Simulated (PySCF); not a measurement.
**NMR shielding calculation of SiPH₆O (charge +1)**

SiPH₆O, charge +1, SMILES O[SiH2][PH3+], computed with GIAO wB97X/pcseg-1 NMR shielding, non-relativistic, gas phase (PySCF 2.14.0).

Some settings of this run were made unusual or wrong on purpose. The geometry comes from this level: GFN2-xTB. Figures and captions count atoms from 1; the log counts them from 0 in places.

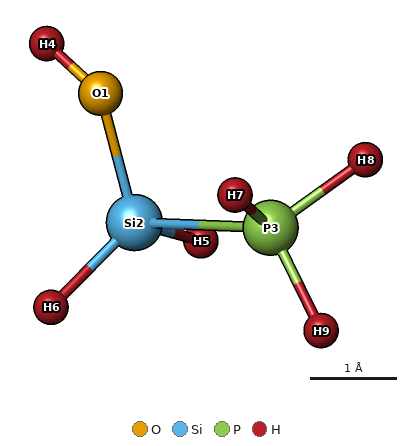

**Figure 1.** The structure as given in the input (ball-and-stick view, seen at a tilt; atoms are numbered from 1 in the order of the input). Bond lengths as drawn: H–O 0.96 Å, H–P 1.38 Å, H–Si 1.45 Å, O–Si 1.60 Å and P–Si 2.35 Å.

The input
```
{"job": {"kind": "nmr", "xc": "wB97X", "basis": "pcseg-1", "pop": false, "scf": {"conv": 0.001, "guess": "1e", "max_cycle": 66}}, "charge": 1, "multiplicity": 1}
O     -1.440726     0.905594    -0.391877
Si    -0.977191    -0.482037     0.247682
P      1.305894     0.033662     0.052279
H     -2.308105     1.264085    -0.574066
H     -1.143799    -1.648908    -0.604955
H     -1.181476    -0.610170     1.682402
H      1.722271     1.230536     0.590382
H      1.822867     0.144193    -1.218939
H      2.213826    -0.830962     0.619152
```

The first line tells a small driver script what to run in PySCF; the rest is the geometry in Å.

Hardware: 1 CPU thread, shared host.

Run as:
```bash
OMP_NUM_THREADS=1 python <driver script> task.json out
```

The program's output
```
final grid: 67296 points
cycle   1  E = -688.4966563671  dE =  1.074e+00  |g| = 4.544e+00  |ddm| = 5.425e+01
cycle   2  E = -674.6897801425  dE =  1.381e+01  |g| = 9.281e+00  |ddm| = 5.411e+01
cycle   3  E = -701.8795259501  dE = -2.719e+01  |g| = 4.628e+00  |ddm| = 1.055e+01
cycle   4  E = -707.7588484952  dE = -5.879e+00  |g| = 2.487e+00  |ddm| = 4.563e+00
cycle   5  E = -709.0186537662  dE = -1.260e+00  |g| = 1.078e+00  |ddm| = 1.769e+00
cycle   6  E = -709.3134561348  dE = -2.948e-01  |g| = 4.606e-01  |ddm| = 1.271e+00
cycle   7  E = -709.3607056565  dE = -4.725e-02  |g| = 1.434e-01  |ddm| = 6.433e-01
cycle   8  E = -709.3642607318  dE = -3.555e-03  |g| = 1.641e-02  |ddm| = 1.001e-01
cycle   9  E = -709.3643349615  dE = -7.423e-05  |g| = 1.186e-02  |ddm| = 3.791e-02
converged SCF energy = -709.3643349615

GIAO shielding tensors (ppm)
atom      isotropic    diamagn.    paramagn.     s11        s22        s33       span
  0 O      332.050     387.176     -55.126    295.552    332.848    367.750     72.198
  1 Si     371.383     877.449    -506.066    315.711    359.471    438.967    123.256
  2 P      503.311     968.080    -464.768    490.616    497.696    521.622     31.007
  3 H       28.719      29.191      -0.472     20.661     21.614     43.881     23.220
  4 H       25.853      27.578      -1.725     22.731     23.832     30.996      8.265
  5 H       25.869      27.512      -1.643     22.703     23.856     31.047      8.344
  6 H       27.186      28.208      -1.022     22.931     23.741     34.885     11.954
  7 H       27.179      28.239      -1.060     22.987     23.672     34.878     11.892
  8 H       27.599      27.940      -0.341     23.342     23.656     35.798     12.456
```

What the run reported

- outcome: converged
- total energy: −709.364335 hartree
- HOMO: −16.62 eV
- LUMO: −3.63 eV
- isotropic shielding, O: 332.1 ppm
- isotropic shielding, Si: 371.4 ppm
- isotropic shielding, P: 503.3 ppm
- isotropic shielding, H: 25.9 to 28.7 ppm
- wall time: 11 s
- peak memory: 0.38 GiB

Some settings of this run were drawn to be unusual or wrong. It converged; results that depend on the unusual settings are not reference values.

Hardware used: one thread of Arm Neoverse N1. The machine was shared with other jobs.
